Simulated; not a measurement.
# Bands of 2H-WTe₂ bilayer, 3R (AB) along high-symmetry lines

2H-WTe₂ bilayer, 3R (AB), a = 3.509 Å in the plane. These bands were computed with PBE (a plane-wave cutoff of 420 eV and 18 × 18 × 1 k-points). Zero is the top of the valence band.

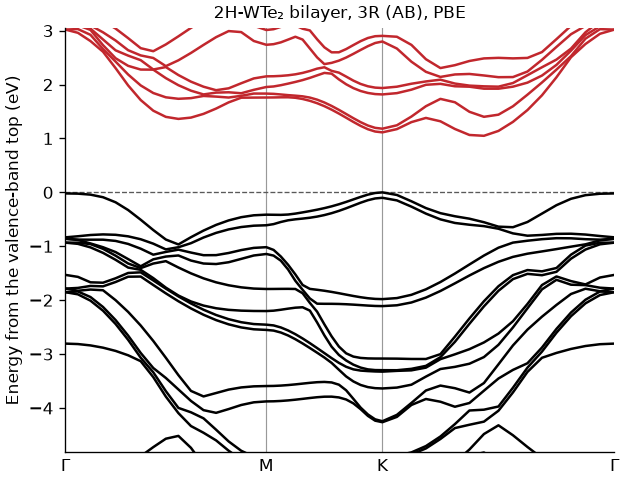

## Read from the plot

1. Where on the path is the highest filled state?
2. Where does the lowest empty state lie?
3. Is the gap on this path direct, and how large is it?

## Answers

1. At K.
2. Between K and Γ (about 44 % of the way from K).
3. Indirect, 1.05 eV; the smallest vertical gap is 1.11 eV.

PBE as a rule gives too small a gap, so the measured one is probably larger. Spin–orbit coupling is left out.

The run (SCF, bands and DOS, PBE-D3(BJ), Te2W, 6 atoms, k-mesh 18×18×1, cutoff 420 eV) took 26 s on 4 threads of AMD EPYC 9R14 (Zen 4), shared host.
